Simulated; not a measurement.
# CH2AlKSi: what the fields show

The calculation's input:

```
crystal:
  periodic: [false, false, false]
  atoms:
    - {symbol: C, position_ang: [0.388714, 0.546582, -1.255351]}
    - {symbol: Al, position_ang: [-0.319430, -0.693495, -0.023280]}
    - {symbol: K, position_ang: [-1.721616, -2.892512, 2.016857]}
    - {symbol: Si, position_ang: [1.835665, 0.793653, -0.249955]}
    - {symbol: H, position_ang: [0.146412, 1.017075, -2.212717]}
    - {symbol: H, position_ang: [1.241234, -0.305018, 0.873535]}
basis:
  gaussian:
    orbitals: def2-TZVPD
hamiltonian:
  xc: {name: PBE0}
output: {forces: true, orbitals: {seedname: orbitals}}
```

Run with:

```sh
dft run input.yaml --threads 2 --pin off --max-ram 4350MiB --events-out events.jsonl --progress --plain --runs-dir runs
```

Geometry: r2SCAN-D4/def2-SVP.

These are results of isolated molecule in a Gaussian basis; Kohn-Sham density functional theory, functional PBE0, not measurements.

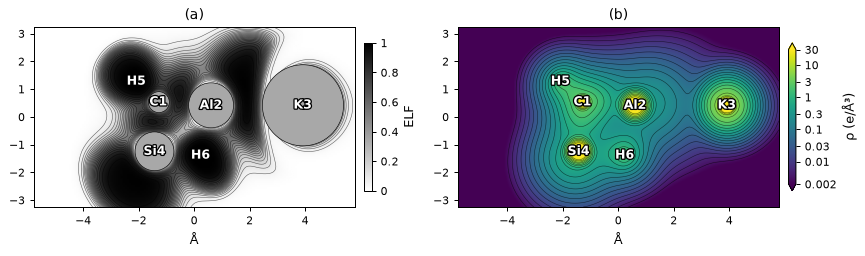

Figure 1. (a) electron localisation function; (b) total electron density on the molecular plane. Grey discs cover the atomic cores in the ELF map.

Read the bonding off the picture.

Answer.
- The plane passes through C, Al, K, Si and H nuclei.
- C–Si (1.78 Å): ρ is about 1 e/Å³ halfway; the ELF peaks at about 0.90 between the atoms: a covalent bond.
- C–Al (1.89 Å): ρ at the midpoint is about 0.71 e/Å³; the ELF peaks at about 0.90 between the atoms, as expected for a polar covalent bond.
- Al–Si (2.63 Å): the density is about 0.34 e/Å³ at the midpoint, with its minimum of 0.3 e/Å³ about 1.0 Å from Al; the ELF is about 0.30 at the midpoint.
- K–Al (3.31 Å): ρ at the midpoint is about 0.12 e/Å³; the ELF peaks at about 1 in the valence shell of Al, 1.3 Å from its nucleus, and is about 0.65 at the midpoint.
- C–H (1.09 Å): ρ is about 1.9 e/Å³ halfway; the ELF climbs to about 1 towards the hydrogen, as it does in any bond to H: a covalent bond by its length.
- The ELF also peaks beside Si4, away from the bonds: lone-pair regions.

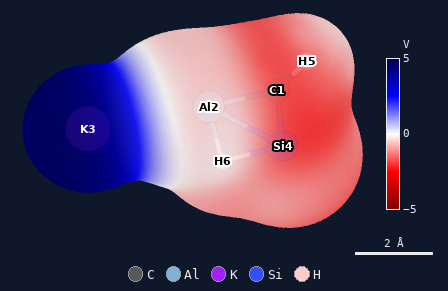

Figure 2. The electrostatic potential painted on the density surface at 0.002 e/bohr³, seen at a tilt; red is negative and blue positive.

Where is the surface potential most negative and most positive?

Answer. The most negative region (about −2.0 V, or −46 kcal/mol for a unit charge) lies over the π face of C1, the most positive (about +4.7 V, or +108 kcal/mol for a unit charge) over K3.

How polar is the molecule by this calculation?

Answer. Its dipole moment is 13.63 D.

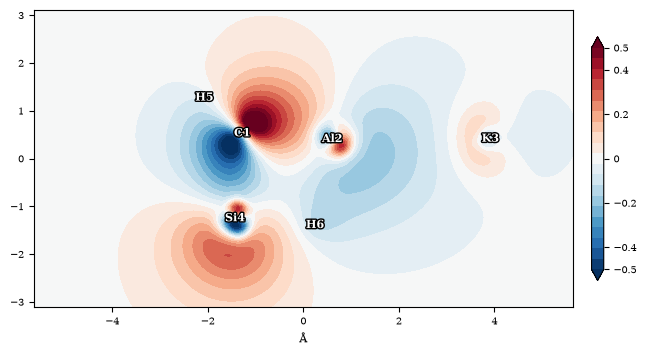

Figure 3. One frontier orbital on the molecular plane (values in Å⁻³ᐟ²; the overall sign is arbitrary).

Which orbital is it: HOMO or LUMO?

Answer. The HOMO, at −4.62 eV. By Hirshfeld shares it lies mainly on Si4 (about 35 %), C1 (about 30 %) and Al2 (about 25 %); it is symmetric in the molecular plane (an in-plane orbital: σ, lone-pair or in-plane π type).

Run time: the run behind this (6 atoms in its input) took 3.6 s on 2 threads of Intel Xeon Platinum 8581C (Emerald Rapids). The host was shared with other jobs. The program was a development build.
